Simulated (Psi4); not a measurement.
# C2H4O2 (acetic acid): PBE/6-311+G(d,p)

Aim: the vertical ionisation energy of C2H4O2 (acetic acid) at PBE/6-311+G**, from 2 runs. 

The results are computed with Psi4 1.11.

1 further run of the same task is left out (set aside as unsound or not needed).

### 1 The structure to begin with

C2H4O2: 8 atoms, total charge 0, spin state singlet. SMILES: `CC(=O)O`. The coordinates come from a PBE0-D4/def2-TZVP relaxation. This is one conformer, not always the lowest.

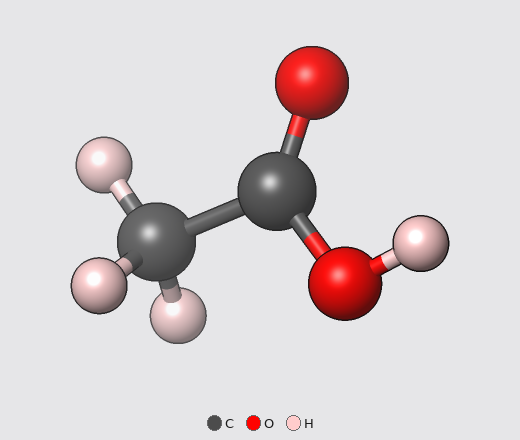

Viewed from a chosen angle; carbon dark grey, oxygen red, hydrogen pink.

### 2 Energy and forces at PBE/6-311+G(d,p)

The input, input.in:

```
memory 1.6 GB

molecule m {
  0 1
  C
  C 1 R2
  O 2 R3 1 A3
  O 2 R4 3 A4 1 D4
  H 1 R5 2 A5 3 D5
  H 1 R6 5 A6 2 D6
  H 1 R7 6 A7 5 D7
  H 4 R8 2 A8 3 D8

  R2 = 1.495311
  R3 = 1.200013
  A3 = 125.97899
  R4 = 1.346453
  A4 = 122.41665
  D4 = 179.99408
  R5 = 1.091629
  A5 = 109.76219
  D5 = 121.13797
  R6 = 1.091581
  A6 = 107.28544
  D6 = -119.21769
  R7 = 1.086557
  A7 = 110.18397
  D7 = 119.95974
  R8 = 0.967526
  A8 = 106.44626
  D8 = -0.0013
  units angstrom
  symmetry c1
}

set basis 6-311+G**
set reference rks
set puream true
set e_convergence 1e-09
set d_convergence 1e-08
set scf_type pk
set dft_radial_points 99
set dft_spherical_points 590

e = gradient("pbe")
print_variables()
```

The run is started by

```
$ psi4 input.in input.out -n 1
```

input.out:

```text
[...]
  Running in c1 symmetry.
[...]
  Nuclear repulsion =  121.695241515313640
[...]
  Multiplicity = 1
[...]
  Nalpha       = 16
  Nbeta        = 16
[...]
    Number of basis functions: 112
[...]
   @RKS iter   1:  -228.44389811266490   -4.39520e-02   9.32039e-03 ADIIS/DIIS
[...]
   @RKS iter  12:  -228.90310070875518   -4.94538e-12   6.02468e-09 DIIS
[...]
    Orbital Energies [Eh]
    ---------------------
    Doubly Occupied:
       1A    -18.799250     2A    -18.740719     3A    -10.012422
       4A     -9.895649     5A     -1.033287     6A     -0.943816
       7A     -0.698975     8A     -0.566644     9A     -0.445601
      10A     -0.433320    11A     -0.432044    12A     -0.372462
      13A     -0.355325    14A     -0.354411    15A     -0.291006
      16A     -0.240802
[...]
  @RKS Final Energy:  -228.90310070875518
   => Energetics <=
    Nuclear Repulsion Energy =            121.6952415153136400
    One-Electron Energy =                -553.0463071819767720
    Two-Electron Energy =                 231.7335511797465131
    DFT Exchange-Correlation Energy =     -29.2855862218385390
    Empirical Dispersion Energy =           0.0000000000000000
    VV10 Nonlocal Energy =                  0.0000000000000000
    Total Energy =                       -228.9031007087551757
[...]
 Multipole Moments:
 ------------------------------------------------------------------------------------
     Multipole            Electronic (a.u.)      Nuclear  (a.u.)        Total (a.u.)
 ------------------------------------------------------------------------------------
 L = 1.  Multiply by 2.5417464519 to convert [e a0] to [Debye]
 Dipole X            :          0.0000748           -0.0001474           -0.0000726
 Dipole Y            :         -0.2194096            0.7732165            0.5538069
 Dipole Z            :          3.3179361           -3.6841599           -0.3662238
 Magnitude           :                                                    0.6639442
[...]
  -Total Gradient:
     Atom            X                  Y                   Z
    ------   -----------------  -----------------  -----------------
       1        0.000017150428    -0.000557984117     0.001075588792
       2        0.000008148129    -0.005854933458     0.014334552574
       3       -0.000003357768     0.024010466714    -0.016625740585
       4       -0.000001006138    -0.018190457073     0.004226209597
       5        0.004291810587    -0.002580917925     0.002521182850
       6       -0.004312857920    -0.002600077247     0.002531425491
       7        0.000000223427     0.005045649549     0.002129769131
       8       -0.000000104573     0.000724716959    -0.010192338271
[...]
```

Run time: 23 s. Hardware: 1 thread of Intel Xeon 6975P-C (Granite Rapids), shared host; peak memory 0.66 GiB.

### 3 The doublet cation

The input, c2h4o2.xyz:

```xyz
8
C2H4O2
C     -0.014500     0.930100    -0.238800
C      0.292500    -0.474400     0.172400
O      1.373300    -0.900900     0.472400
O     -0.812400    -1.243900     0.171800
H     -0.453400     0.934500    -1.238300
H     -0.751800     1.361000     0.441100
H      0.897000     1.521400    -0.227000
H     -0.530700    -2.127900     0.446200
```

The input, c2h4o2.py:

```python
import psi4

psi4.set_memory('1600 MB')
psi4.set_num_threads(1)
psi4.core.set_output_file('run.log', False)

with open('c2h4o2.xyz') as f:
    atoms = ''.join(f.readlines()[2:])
molecule = psi4.geometry('1 2\n' + atoms + 'symmetry c1')

psi4.set_options({
    'reference': 'uks',
    'puream': True,
    'e_convergence': 1e-09,
    'd_convergence': 1e-08,
    'scf_type': 'pk',
    'dft_radial_points': 99,
    'dft_spherical_points': 590,
    'maxiter': 200,
})

result, w = psi4.gradient("pbe/6-311+G**", molecule=molecule, return_wfn=True)
psi4.oeprop(w, "QUADRUPOLE", "MULLIKEN_CHARGES", "LOWDIN_CHARGES")
print('gradient / Eh bohr^-1')
print(result.np.round(6))
print(f'energy = {w.energy():.10f} Eh')
```

The run is started by

```
$ python c2h4o2.py
```

run.log:

```text
[...]
  Running in c1 symmetry.
[...]
  Nuclear repulsion =  121.695256622274343
[...]
  Multiplicity = 2
[...]
  Nalpha       = 16
  Nbeta        = 15
[...]
    Number of basis functions: 112
[...]
   @UKS iter   1:  -228.20674287517622    1.93204e-01   7.51395e-03 DIIS/ADIIS
[...]
   @UKS iter  14:  -228.51319317295733   -6.73595e-12   6.85624e-09 DIIS
[...]
   @S^2 Observed:                7.529595369E-01
[...]
    Orbital Energies [Eh]
    ---------------------
    Alpha Occupied:
       1A    -19.140578     2A    -19.093597     3A    -10.319014
       4A    -10.147669     5A     -1.363771     6A     -1.267363
       7A     -0.964333     8A     -0.835602     9A     -0.768221
      10A     -0.740204    11A     -0.721566    12A     -0.643312
      13A     -0.611731    14A     -0.610773    15A     -0.599955
      16A     -0.586682
    Alpha Virtual:
      17A     -0.329508    18A     -0.212455    19A     -0.168842
      20A     -0.121640    21A     -0.120678    22A     -0.119538
      23A     -0.110725    24A     -0.100832    25A     -0.084451
[...]
  @UKS Final Energy:  -228.51319317295733
   => Energetics <=
    Nuclear Repulsion Energy =            121.6952566222743428
    One-Electron Energy =                -543.6897490720093629
    Two-Electron Energy =                 222.4042023869575360
    DFT Exchange-Correlation Energy =     -28.9229031101798100
    Empirical Dispersion Energy =           0.0000000000000000
    VV10 Nonlocal Energy =                  0.0000000000000000
    Total Energy =                       -228.5131931729573296
[...]
  -Total Gradient:
     Atom            X                  Y                   Z
    ------   -----------------  -----------------  -----------------
       1       -0.020312348615    -0.010172508598    -0.000999504434
       2        0.081897746883    -0.015770216961     0.018540535513
       3       -0.043808393073     0.012052076332    -0.010833505752
       4       -0.022660333771    -0.010937220804    -0.001244693998
       5       -0.000441605843     0.007811025171     0.010367207285
       6        0.003609997375     0.002043301751    -0.012332498651
       7       -0.004265705068    -0.008939133690     0.001514099123
       8        0.005983764773     0.023913313524    -0.005011240757
[...]
 Multipole Moments:
 ------------------------------------------------------------------------------------
     Multipole            Electronic (a.u.)      Nuclear  (a.u.)        Total (a.u.)
 ------------------------------------------------------------------------------------
 L = 1.  Multiply by 2.5417464519 to convert [e a0] to [Debye]
 Dipole X            :          1.2734553           -1.5016879           -0.2282326
 Dipole Y            :         -3.0791848            3.2727274            0.1935426
 Dipole Z            :          1.0080425           -1.0977640           -0.0897214
 Magnitude           :                                                    0.3124081
 L = 2.  Multiply by 1.3450342976 to convert [e a0^2] to [Debye ang]
 Quadrupole XX       :        -93.3088927           78.1195863          -15.1893064
 Quadrupole XY       :         -1.0532008            1.4035495            0.3503486
[...]
  Mulliken Charges: (a.u.)
   Center  Symbol    Alpha    Beta     Spin     Total
       1     C     3.29172  3.16531  0.12640 -0.45703
       2     C     2.89710  2.92900 -0.03189  0.17390
       3     O     4.29193  3.53892  0.75300  0.16915
       4     O     4.06113  3.93129  0.12984  0.00759
       5     H     0.36836  0.35452  0.01384  0.27712
       6     H     0.36838  0.35452  0.01386  0.27711
       7     H     0.37497  0.37837 -0.00340  0.24665
       8     H     0.34641  0.34807 -0.00165  0.30552
   Total alpha = 16.00000, Total beta = 15.00000, Total charge =  1.00000
[...]
```

On the terminal:

```text
gradient / Eh bohr^-1
[[-0.020312 -0.010173 -0.001   ]
 [ 0.081898 -0.01577   0.018541]
 [-0.043808  0.012052 -0.010834]
 [-0.02266  -0.010937 -0.001245]
 [-0.000442  0.007811  0.010367]
 [ 0.00361   0.002043 -0.012332]
 [-0.004266 -0.008939  0.001514]
 [ 0.005984  0.023913 -0.005011]]
energy = -228.5131931730 Eh
```

It took 35 s on 1 thread of Intel Xeon 6975P-C (Granite Rapids), shared host; peak memory 0.66 GiB.

### 4 What came out

Level: PBE/6-311+G**.

| quantity | value |
| --- | --- |
| singlet C2H4O2: total energy | -228.90310 Eh |
| singlet C2H4O2: dipole moment | 1.69 D |
| singlet C2H4O2: HOMO energy | -6.55 eV |
| singlet C2H4O2: LUMO energy | -1.06 eV |
| singlet C2H4O2: HOMO–LUMO gap | 5.49 eV |
| singlet C2H4O2: largest force on an atom | 1.502 eV/Å |
| doublet cation: total energy | -228.51319 Eh |
| doublet cation: HOMO energy (highest over α and β) | -15.78 eV |
| doublet cation: LUMO energy (lowest over α and β) | -14.60 eV |
| doublet cation: ⟨S²⟩ | 0.753 |
| doublet cation: largest force on an atom | 4.393 eV/Å |
| vertical ionisation energy (to the doublet cation) | 10.610 eV |

What this shows: Removing an electron at fixed nuclei costs 10.61 eV (245 kcal/mol). The largest force (singlet C2H4O2) is 1.50 eV/Å: the shape isn't a stationary point for this species at this level. −ε(HOMO) before ionisation, 6.55 eV, is 4.06 eV below this ionisation energy.
